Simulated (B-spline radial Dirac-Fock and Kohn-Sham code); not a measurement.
Ra⁴⁺ ([Xe] 4f14 5d10 6s2 6p4). Method: independent-particle rates on relativistic LDA orbitals of the hole state (multipoles to L = 3), energies from Dirac–Fock ΔSCF (computed with a B-spline radial atomic code). Widths ruled by Coster–Kronig decay come out up to twice the measured ones in this model.

A figure with this caption is to be made: «X-ray emission lines that fill an N2 (4p1/2) hole, broadened by a Lorentzian of 20 eV full width. Multiplet splitting by the open shell is left out.» What will it show?

The strongest line is N2-N4 at 422.8 eV with 73.9 % of the photons, then N2-O1 at 807.4 eV (17 %), N2-O4 at 992.8 eV (4.9 %), N2-P1 at 1.0351 keV (3.8 %), N2-N6 at 777.2 eV (0.14 %). The hole has a width of 13.1 eV and a fluorescence yield of 4.48 × 10⁻⁴.

The computed plot:

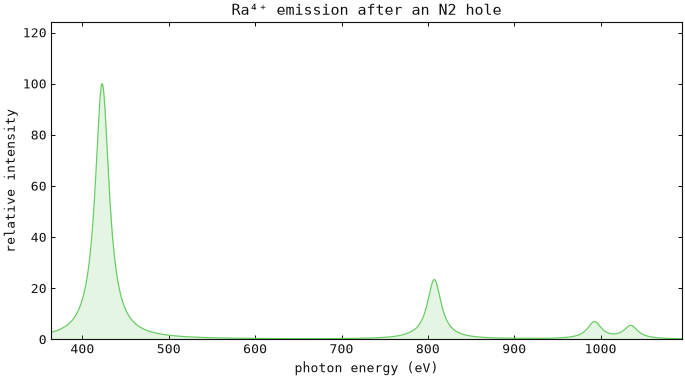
